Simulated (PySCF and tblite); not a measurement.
# NMR shielding calculation of C₃H₅NO₂

System: C₃H₅NO₂ (pyruvamide), SMILES CC(=O)C(N)=O.
Method: classical Langevin dynamics with tight binding, DFT properties averaged over frames, one trajectory a temperature from the lowest conformer (PySCF and tblite 2.14.0 and 0.8.0).

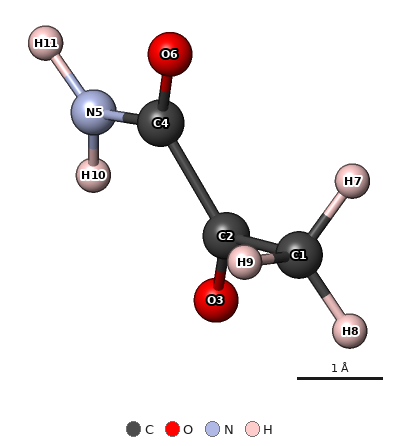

Fig. 1: The structure as given in the input (ball-and-stick view, seen at a tilt; atoms are numbered from 1 in the order of the input). Bond lengths as drawn: C–C 1.49 to 1.54 Å, C–H 1.09 Å, C–N 1.34 Å, C–O 1.21 Å and H–N 1.01 Å.

**Input**
```
{"job": {"temperatures": [300, 600, 900], "dt": 1.5, "steps": 8000, "equilibration": 400, "friction": 0.005, "h_mass": 4.0, "jobs": [{"kind": "nmr", "xc": "KT2", "basis": "pcSseg-1", "pop": false}], "kind": "thermal"}, "charge": 0, "multiplicity": 1}
C     -1.705930    -0.163483     0.004641
C     -0.295181    -0.373509    -0.427681
O      0.060204    -1.061270    -1.355107
C      0.746376     0.385717     0.418454
N      1.992508     0.198480    -0.045490
O      0.448137     1.061099     1.378892
H     -1.784536    -0.355283     1.072774
H     -2.385722    -0.797849    -0.556760
H     -1.960153     0.884925    -0.146185
H      2.121623    -0.394153    -0.850962
H      2.784370     0.626008     0.403569
```

The first line tells a small driver script what to run in PySCF and tblite; the rest is the geometry in Å.

Run on 1 CPU thread, shared host.

Command:
```bash
OMP_NUM_THREADS=1 python <driver script> task.json out
```

**The program's output**
```
300 K: converged  <T> = 301 K  <V> = 7.81 +- 0.33 kcal/mol (harmonic 8.05)  hops [0, 0, 11]
  <sigma> by class: 161.94(1.24) -6.25(1.34) -252.05(5.41) 30.69(1.21) 157.78(2.04) -35.11(4.25) 28.95(0.07) 25.93(0.16)
600 K: converged  <T> = 591 K  <V> = 16.24 +- 0.33 kcal/mol (harmonic 16.10)  hops [0, 0, 17]
  <sigma> by class: 161.38(1.40) -6.82(1.37) -258.19(6.92) 29.08(2.56) 157.93(2.67) -49.50(11.84) 28.83(0.16) 26.04(0.22)
900 K: converged  <T> = 914 K  <V> = 25.42 +- 0.33 kcal/mol (harmonic 24.14)  hops [4, 0, 17]
  <sigma> by class: 155.01(2.28) -9.65(1.96) -269.68(13.67) 27.96(1.82) 154.31(2.35) -52.45(6.87) 28.57(0.29) 26.09(0.26)
```

**Summary**

```json
{"quantity": "outcome", "value": "converged"}
```

Hardware: one thread of Arm Neoverse V1. The machine was shared with other jobs.
